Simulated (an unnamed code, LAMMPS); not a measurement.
# Glassy 85GeO2-15Al2O3 (mol %) (86 atoms): where an added charge goes, part 3 of 4

Aim: add and remove one electron in glassy 85GeO2-15Al2O3 (mol %) (86 atoms), with atoms held and relaxed, and read trapping energy and localisation.

unnamed code; Kohn-Sham DFT, LDA, PAW (set soft_1), plane waves.

The cell: 22 Ge, 8 Al and 56 O. The quench rate of 25 K/ps is many orders above laboratory rates. The network of bonds at the start is that of the classical potential that made the cell. Sampling is at Γ alone, for a cell whose shortest periodic width is 11 Å.

So far. Step 6 (An extra electron, atoms relaxed): The relaxation converged after 3 steps, 0.0348 eV below its start, with a largest force component of 0.033 eV/Å. Step 6 (An extra electron, atoms relaxed): An extra electron, atoms relaxed: the energy stands 5.83 eV above that of the reference. An odd electron should give 1 μB; this run ended with the carrier shared between both spins.

**7. An extra electron, levels at the relaxed geometry**

A single point at the new geometry gives levels and spin density.

input.yaml reads:

```yaml
crystal:
  lattice:
    - [10.61135, 0.0, 0.0]
    - [0.0, 10.61135, 0.0]
    - [0.0, 0.0, 10.61135]
  atoms:
    - { symbol: Ge, position: [0.69517, 0.26204, 0.4332] }
    - { symbol: Ge, position: [0.28756, 0.46953, 0.70531] }
    - { symbol: Ge, position: [0.81395, 0.54795, 0.10609] }
    - { symbol: Ge, position: [0.50957, 0.026, 0.75932] }
    - { symbol: Ge, position: [0.03227, 0.96784, 0.22019] }
    - { symbol: Ge, position: [0.72904, 0.73907, 0.89577] }
    [... 74 atom lines left out ...]
    - { symbol: O, position: [0.38171, 0.14005, 0.00439] }
    - { symbol: O, position: [0.56409, 0.78128, 0.31075] }
    - { symbol: O, position: [0.40894, 0.57635, 0.22513] }
    - { symbol: O, position: [0.44965, 0.02727, 0.36373] }
    - { symbol: O, position: [0.19087, 0.93407, 0.97511] }
    - { symbol: O, position: [0.55274, 0.70592, 0.56351] }
total_charge: -1
kpoints:
  mp_grid: { grid: [1, 1, 1] }
hamiltonian:
  xc: lda
  pseudopotentials: { kind: paw, paw: { folder: soft_1 }, xc_functional: pbe }
scf:
  occupations: { method: fermi_dirac, width: 0.01 }
  lower_state_search: "off"
output:
  forces: true
  stress: true
  populations: intrinsic
  dos:
    method: { smearing: { sigma: 0.1 } }
    de: 0.1
    projected: { site_lists: { Al: [Al], Ge: [Ge], O: [O] } }
  eigenvalues: true
  write_density: true
  write_potential: true
  volumetric_format: npy
magnetization:
  spin_polarized: true
  initial_magnetization: 1
```

Run with:

```console
> dft run input.yaml --threads 4 --pin off --max-ram 8192MiB --backend cpu --events-out ev --progress --plain --runs-dir out
```

Numbers of over 12 decimals in the logs are rounded to 6 here.

What it wrote:

```text
[...]
Crystal: 86 atoms, lattice volume = 1194.846 Å³
Basis set: ecut = 420 eV, 23439 PW (Γ)
Bands: 421, of which v1, the nominal top of the filled ones, is band 335 counted from 1 (334 counted from 0)
Symmetry: 1 space group operations
[...]
k-points: 1
[...]
Starting moments: Σ|m| = 1 μB on 86 of 86 sites
[...]
SCF iter   1: F=—  HF=-127979.934673 eV  |F-HF|=—  |Δ(HF+E_count)|=         —  Δρ=4.73e-2 (↑4.56e-2 ↓4.73e-2)  dr2=7.48e1  dr2_m=1.66e-2  M=1.000 μB ∫|m|=1.056 μB  β_m=1.00  ethr=3.10e-3  ⟨swp⟩=6.0  Hψ=3402  notcnv=0
[...]
SCF iter   2: F=—  HF=-127963.314466 eV  |F-HF|=—  |Δ(HF+E_count)|=         —  Δρ=2.76e-2 (↑2.76e-2 ↓2.75e-2)  dr2=2.32e1  dr2_m=1.68e-3  M=0.606 μB ∫|m|=0.667 μB  β_m=0.30  ethr=3.10e-3  ⟨swp⟩=2.0  Hψ=1322  notcnv=0  defer=160
[...]
SCF iter   9: F=—  HF=-127954.719340 eV  |F-HF|=—  |Δ(HF+E_count)|=   3.98e-4  Δρ=1.41e-4 (↑1.41e-4 ↓9.23e-5)  dr2=7.78e-5  dr2_m=1.14e-4  M=0.457 μB ∫|m|=0.502 μB  β_m=0.30  ethr=5.75e-8  ⟨swp⟩=2.0  Hψ=1352  notcnv=0  defer=160
[...]
SCF iter  11: F=—  HF=-127954.720938 eV  |F-HF|=—  |Δ(HF+E_count)|=   1.48e-4  Δρ=5.73e-5 (↑5.73e-5 ↓5.55e-5)  dr2=4.85e-6  dr2_m=3.41e-5  M=0.391 μB ∫|m|=0.428 μB  β_m=0.81  ethr=7.09e-9  ⟨swp⟩=2.0  Hψ=1343  notcnv=0  defer=160
[...]
SCF iter  19: F=-127954.721091 eV  HF=-127954.721091 eV  |F-HF|=2.55e-9  |Δ(HF+E_count)|=   2.33e-8  Δρ=4.23e-7 (↑4.23e-7 ↓3.79e-7)  dr2=2.92e-9  dr2_m=1.29e-9  M=-0.005 μB ∫|m|=0.006 μB  β_m=0.84  ethr=1.38e-11  ⟨swp⟩=7.0  Hψ=4550  notcnv=0
SCF iter  20: F=-127954.721091 eV  HF=-127954.721091 eV  |F-HF|=1.16e-10  |Δ(HF+E_count)|=   1.94e-8  Δρ=1.44e-7 (↑1.44e-7 ↓1.38e-7)  dr2=8.86e-10  dr2_m=4.54e-11  M=-0.001 μB ∫|m|=0.001 μB  ethr=1.00e-12  ⟨swp⟩=5.0  Hψ=4688  notcnv=0
[...]
SCF 1 converged in 20 iterations: F = -127954.721091 eV  dr2 = 8.86e-10
[...]
SCF converged after 20 iterations
Magnetization: -0.0011 μB (334.4995 up, 334.5005 down)
Absolute magnetization: 0.0011 μB (∫|ρ↑−ρ↓|, with the PAW one-centre terms)
[...]
Per-site moments (μB) at R_I (Å): [(-3.4548348108450215e-6, 0.704375), (-2.252110749204765e-6, 0.716054), (-5.975655659816163e-6, 0.710487), (-8.584180569602237e-6, 0.704775), (-2.4211845239579655e-6, 0.701109), [...]
Free energy (F): -127954.721091 eV
[...]
Internal energy: -127954.707228 eV  (E = F + TS)
E sigma→0 (E₀):  -127954.714160 eV
Entropy (-TS):   -0.013863 eV (-0.161 meV/atom)
Fermi energy:    5.834251 eV
[...]
Σ components = -127954.721091   (vs F -127954.721091, Δ=0.00e0)
--- Forces (eV/Å), atoms counted from 1 ---
  atom   1  Ge     0.01578392     0.00031189    -0.01099707
  atom   2  Ge     0.00278273     0.00802875     0.00002499
  atom   3  Ge     0.01349932     0.01334461     0.01334386
  atom   4  Ge    -0.00958060     0.00759926    -0.00638026
[...]
atom  86  O      0.00981572     0.01808242     0.00505449
  max |Σ_I F_I| component: 1.59e-4 eV/Å
--- Stress (GPa, compression-positive) ---
       -3.682903       0.038347      -1.677368
        0.038347      -3.995549      -0.849208
       -1.677368      -0.849208      -2.283283
  P = ⅓ Tr σ = -3.3206 GPa (-33.206 kbar)
--- Band table (eV) ---
[...]
--- intrinsic populations: 86 sites ---
  site symbol       q [e]    m [muB]
     0     Ge     12.5764    -0.0000
     1     Ge     12.5585    -0.0000
     2     Ge     12.5847    -0.0000
[...]
85      O      6.8056    -0.0000
  spilling = 0.000000 (of n_electrons = 669.000000)
```

Run time: 72 s. Hardware: 4 threads of Arm Neoverse V2, shared host; peak memory 2.6 GiB; 4.7 min of CPU time.

An extra electron, levels at the relaxed geometry: the energy stands 5.83 eV above that of the reference. An odd electron should give 1 μB; this run ended with the carrier shared between both spins.

The levels nearest the highest filled one (over half full), pooled over k-points and spins:

| level less the highest filled one (eV) | occupation |
| --- | --- |
| -2.25 | 1 |
| -2.25 | 1 |
| 0 | 0.501 |
| 0 | 0.499 |
| 1.35 | 0 |
| 1.35 | 0 |
| 1.54 | 0 |
| 1.54 | 0 |

**8. Neutral at the geometry of the electron**

The neutral cell at the new geometry gives the energy of that geometry without the charge.

input.yaml, the sections that differ from step 7:

```yaml
crystal:
  lattice:
    - [10.61135, 0.0, 0.0]
    - [0.0, 10.61135, 0.0]
    - [0.0, 0.0, 10.61135]
  atoms:
    [... the 86 atom lines of step 7 ...]
scf:
  occupations: { method: fixed }
output:
  forces: true
  stress: true
  populations: intrinsic
  dos:
    method: { smearing: { sigma: 0.1 } }
    de: 0.1
    projected: { site_lists: { Al: [Al], Ge: [Ge], O: [O] } }
  eigenvalues: true
# kpoints, hamiltonian: as in step 7
# total_charge: removed
# magnetization: removed
```

What it wrote:

```text
[...]
Crystal: 86 atoms, lattice volume = 1194.846 Å³
Basis set: ecut = 420 eV, 23439 PW (Γ)
Bands: 420, of which v1, the nominal top of the filled ones, is band 334 counted from 1 (333 counted from 0)
Symmetry: 1 space group operations
[...]
k-points: 1
[...]
SCF iter   1: F=—  HF=-127988.733475 eV  |F-HF|=—  |Δ(HF+E_count)|=         —  Δρ=9.71e-2  dr2=8.10e1  ethr=3.10e-3  ⟨swp⟩=5.0  Hψ=1404  notcnv=0  defer=83
[...]
SCF iter  11: F=—  HF=-127960.520327 eV  |F-HF|=—  |Δ(HF+E_count)|=   2.13e-6  Δρ=1.06e-5  dr2=1.15e-6  ethr=2.65e-10  ⟨swp⟩=2.0  Hψ=675  notcnv=0  defer=79
SCF iter  12: F=-127960.520327 eV  HF=-127960.520327 eV  |F-HF|=5.41e-8  |Δ(HF+E_count)|=   1.29e-7  Δρ=1.93e-6  dr2=5.93e-8  ethr=1.50e-11  ⟨swp⟩=12.0  Hψ=2617  notcnv=0
SCF 1 converged in 12 iterations: F = -127960.520327 eV  dr2 = 5.93e-8
[...]
SCF converged after 12 iterations
Free energy (F): -127960.520327 eV
[...]
Internal energy: -127960.520327 eV  (E = F + TS)
E sigma→0 (E₀):  -127960.520327 eV
Fermi energy:    3.635968 eV
[...]
Σ components = -127960.520327   (vs F -127960.520327, Δ=0.00e0)
--- Forces (eV/Å), atoms counted from 1 ---
  atom   1  Ge     0.07443013    -0.06977930    -0.09419383
  atom   2  Ge    -0.04172514    -0.01408835    -0.06815953
  atom   3  Ge     0.02302448    -0.00434932     0.13423046
  atom   4  Ge    -0.06449858     0.06061581    -0.19427021
[...]
atom  86  O      0.13056049     0.09585418     0.06028093
  max |Σ_I F_I| component: 1.30e-4 eV/Å
--- Stress (GPa, compression-positive) ---
       -4.374921       0.016796      -1.803431
        0.016796      -4.810876      -0.859603
       -1.803431      -0.859603      -2.963175
  P = ⅓ Tr σ = -4.0497 GPa (-40.497 kbar)
--- Band table (eV) ---
[...]
--- intrinsic populations: 86 sites ---
  site symbol       q [e]
     0     Ge     12.5560
     1     Ge     12.5430
     2     Ge     12.5586
[...]
85      O      6.8009
  spilling = 0.000000 (of n_electrons = 668.000000)
```

It took 21 s on 4 threads; peak memory 1.5 GiB.

Neutral at the geometry of the electron: the energy stands 0.0331 eV above that of the reference.

**9. An extra hole, atoms held**

The electron count changes by one with the atoms held: a vertical process, on a uniform background, with spin and a narrow Fermi–Dirac smearing. Its energy against the neutral cell hangs on the program's zero of potential.

input.yaml: that of step 8 with these lines changed.

```diff
@@ -6,3 +6,4 @@
   atoms:
-    [... the 86 atom lines of step 7 ...]
+    [... the 86 atom lines of step 4 ...]
+total_charge: 1
 kpoints:
@@ -13,3 +14,4 @@
 scf:
-  occupations: { method: fixed }
+  occupations: { method: fermi_dirac, width: 0.01 }
+  lower_state_search: "off"
 output:
@@ -23 +25,7 @@
   eigenvalues: true
+  write_density: true
+  write_potential: true
+  volumetric_format: npy
+magnetization:
+  spin_polarized: true
+  initial_magnetization: 1
```

What it wrote:

```text
[...]
Crystal: 86 atoms, lattice volume = 1194.846 Å³
Basis set: ecut = 420 eV, 23439 PW (Γ)
Bands: 420, of which v1, the nominal top of the filled ones, is band 334 counted from 1 (333 counted from 0)
Symmetry: 1 space group operations
[...]
k-points: 1
[...]
Starting moments: Σ|m| = 1 μB on 86 of 86 sites
[...]
SCF iter   1: F=—  HF=-127994.484390 eV  |F-HF|=—  |Δ(HF+E_count)|=         —  Δρ=5.11e-2 (↑4.99e-2 ↓5.11e-2)  dr2=8.69e1  dr2_m=3.77e-1  M=1.000 μB ∫|m|=1.063 μB  β_m=1.00  ethr=3.10e-3  ⟨swp⟩=6.0  Hψ=3384  notcnv=0
[...]
SCF iter   2: F=—  HF=-127974.704136 eV  |F-HF|=—  |Δ(HF+E_count)|=         —  Δρ=3.17e-2 (↑2.95e-2 ↓3.17e-2)  dr2=2.91e1  dr2_m=3.63e-1  M=0.698 μB ∫|m|=0.850 μB  β_m=0.30  ethr=3.10e-3  ⟨swp⟩=2.0  Hψ=1330  notcnv=0  defer=158
[...]
SCF iter  13: F=—  HF=-127963.782431 eV  |F-HF|=—  |Δ(HF+E_count)|=   1.79e-3  Δρ=1.20e-3 (↑5.83e-4 ↓1.20e-3)  dr2=4.12e-2  dr2_m=2.73e-3  M=0.974 μB ∫|m|=1.046 μB  β_m=0.30  ethr=2.41e-5  ⟨swp⟩=2.0  Hψ=974  notcnv=0  defer=158
[...]
SCF iter  15: F=—  HF=-127963.781798 eV  |F-HF|=—  |Δ(HF+E_count)|=   6.57e-3  Δρ=1.60e-3 (↑4.85e-4 ↓1.60e-3)  dr2=7.13e-2  dr2_m=6.14e-3  M=0.991 μB ∫|m|=1.065 μB  β_m=0.13  ethr=6.17e-6  ⟨swp⟩=3.0  Hψ=1049  notcnv=0  defer=158
[...]
SCF iter  33: F=-127963.782332 eV  HF=-127963.782332 eV  |F-HF|=6.71e-8  |Δ(HF+E_count)|=   3.11e-9  Δρ=1.89e-6 (↑1.93e-7 ↓1.89e-6)  dr2=7.63e-8  dr2_m=9.26e-9  M=0.997 μB ∫|m|=1.090 μB  β_m=0.26  ethr=2.77e-12  ⟨swp⟩=6.0  Hψ=3728  notcnv=0  recentre
SCF iter  34: F=-127963.782332 eV  HF=-127963.782332 eV  |F-HF|=2.60e-9  |Δ(HF+E_count)|=   1.73e-9  Δρ=4.21e-7 (↑1.10e-7 ↓4.21e-7)  dr2=3.57e-9  dr2_m=5.63e-10  M=0.997 μB ∫|m|=1.090 μB  ethr=2.77e-12  ⟨swp⟩=6.0  Hψ=3713  notcnv=0
SCF 1 converged in 34 iterations: F = -127963.782332 eV  dr2 = 3.57e-9
[...]
SCF converged after 34 iterations
Magnetization: 0.9974 μB (333.9987 up, 333.0013 down)
Absolute magnetization: 1.0903 μB (∫|ρ↑−ρ↓|, with the PAW one-centre terms)
[...]
Per-site moments (μB) at R_I (Å): [(-1.9114724590877676e-5, 0.702696), (-8.865997289450003e-5, 0.714870), (-2.8323204364882692e-5, 0.707411), (-4.251210376744027e-5, 0.702292), (8.384816758411849e-5, 0.700153), [...]
Free energy (F): -127963.782332 eV
[...]
Internal energy: -127963.768749 eV  (E = F + TS)
E sigma→0 (E₀):  -127963.775540 eV
Entropy (-TS):   -0.013583 eV (-0.158 meV/atom)
Fermi energy:    3.054424 eV
[...]
Σ components = -127963.782332   (vs F -127963.782332, Δ=0.00e0)
--- Forces (eV/Å), atoms counted from 1 ---
  atom   1  Ge     0.16365314     0.03233950     0.04946835
  atom   2  Ge    -0.18846522    -0.12420862    -0.05323228
  atom   3  Ge     0.02416476    -0.07003896     0.07607551
  atom   4  Ge     0.15106408     0.15099387    -0.07768435
[...]
atom  86  O     -0.02284912    -0.01500028    -0.02957498
  max |Σ_I F_I| component: 1.51e-4 eV/Å
--- Stress (GPa, compression-positive) ---
       -3.371518       0.025391      -1.852950
        0.025391      -4.043908      -0.861342
       -1.852950      -0.861342      -1.944558
  P = ⅓ Tr σ = -3.1200 GPa (-31.200 kbar)
--- Band table (eV) ---
[...]
--- intrinsic populations: 86 sites ---
  site symbol       q [e]    m [muB]
     0     Ge     12.5479    -0.0005
     1     Ge     12.5293    -0.0024
     2     Ge     12.5489    -0.0002
[...]
85      O      6.7964     0.0064
  spilling = 0.000000 (of n_electrons = 667.000000)
```

The job ended after 85 s (4 threads; peak memory 2.6 GiB).

An extra hole, atoms held: the energy stands 3.23 eV below that of the reference, with a moment of 1.00 μB.

The levels nearest the highest filled one (over half full), pooled over k-points and spins:

| level less the highest filled one (eV) | occupation |
| --- | --- |
| -0.0587 | 0.999 |
| -0.043 | 0.994 |
| -0.0329 | 0.985 |
| 0 | 0.709 |
| 0.0167 | 0.314 |
| 2.84 | 0 |
| 2.84 | 0 |
| 4.19 | 0 |

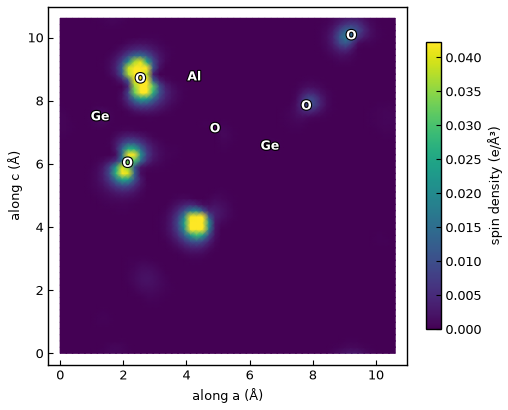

Spin density in the ac plane at fractional y = 0.487, with atoms of Ge and Al and O within 0.2 Å of it. The map starts off the cell's origin, so that atoms lie inside it.

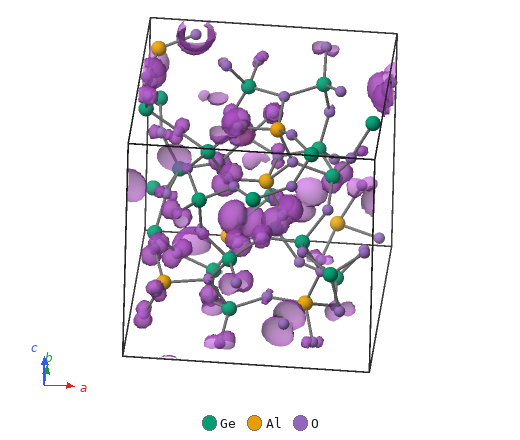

Surface of spin density = 0.0068 e/Å³, which holds about 70 % of the integral of its size. Bonds to atoms that aren't drawn are left out.

**10. An extra hole, atoms relaxed**

The atoms now respond to the charge; the energy gained comes from screening by the atoms, from trapping if the charge localises, and from any strain left in the reference.

Input and log are left out; they have the form of those shown for this kind of step.

The job ended after 4.1 min (4 threads of Arm Neoverse V2, shared host; peak memory 2.6 GiB).

The relaxation converged after 7 steps, 0.144 eV below its start, with a largest force component of 0.025 eV/Å.

An extra hole, atoms relaxed: the energy stands 3.37 eV below that of the reference, with a moment of 0.99 μB.

**11. An extra hole, levels at the relaxed geometry**

A single point at the new geometry gives levels and spin density.

Input and log are left out; they have the form of those shown for this kind of step.

It took 72 s on 4 threads of Arm Neoverse V2, shared host; peak memory 2.6 GiB; 4.7 min of CPU time.

An extra hole, levels at the relaxed geometry: the energy stands 3.37 eV below that of the reference, with a moment of 0.99 μB.

Local excerpt of 13 atoms (numbers count through the whole input) about O85, which holds the most spin; x, y, z are measured from there.

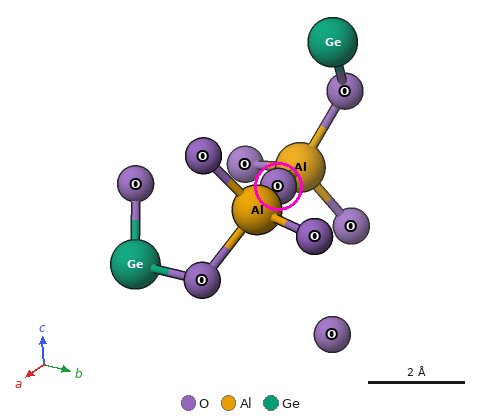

The atoms of the table, within 3.4 Å (arrows a, b, c point along x, y, z); some may hide others; the central atom is ringed.

| atom | x | y | z | distance (Å) | intrinsic-atomic-orbital charge (e) | moment (μB) |
| --- | --- | --- | --- | --- | --- | --- |
| O85 | 0.00 | 0.00 | 0.00 | 0.00 | -0.79 | 0.20 |
| Al25 | 1.60 | 0.54 | 0.34 | 1.72 | 1.30 | 0.00 |
| Al27 | -1.58 | -0.53 | -0.44 | 1.73 | 1.33 | 0.00 |
| O80 | -2.53 | 0.07 | 1.07 | 2.75 | -0.76 | 0.00 |
| O55 | 2.21 | -0.31 | 1.71 | 2.81 | -0.76 | 0.11 |
| O59 | -2.14 | 0.29 | -1.90 | 2.87 | -0.71 | 0.18 |
| O49 | 2.72 | -0.18 | -0.97 | 2.90 | -0.72 | 0.00 |
| O77 | 1.52 | -2.58 | 0.14 | 2.99 | -0.68 | 0.00 |
| O81 | 1.97 | 2.24 | 0.32 | 3.00 | -0.79 | 0.01 |
| O36 | -1.93 | -2.18 | -0.95 | 3.06 | -0.75 | 0.08 |
| Ge5 | -1.75 | 0.39 | 2.69 | 3.23 | 1.45 | 0.00 |
| Ge14 | 2.44 | -2.06 | -1.20 | 3.41 | 1.43 | 0.00 |
| O50 | 0.03 | 1.16 | -3.22 | 3.42 | -0.72 | 0.02 |

The distance from O85 to O59 changes most, from 2.94 Å in the neutral cell to 2.87 Å.

The levels nearest the highest filled one (over half full), pooled over k-points and spins:

| level less the highest filled one (eV) | occupation |
| --- | --- |
| -0.0584 | 1 |
| -0.0212 | 0.999 |
| -0.0071 | 0.995 |
| 0 | 0.99 |
| 0.0867 | 0.016 |
| 2.76 | 0 |
| 2.77 | 0 |
| 4.13 | 0 |

(Part 3 of 4 ends here.)

[Logs are printed without paths, hosts, clocks, repeated set-up lines and the standing remarks that a program may print on its own settings, such as how far it seeks lower states.]

[Hosts, paths, dates, database ids (printed as entryN), source tags and the programs' standing remarks are cut or masked in the printed files.]
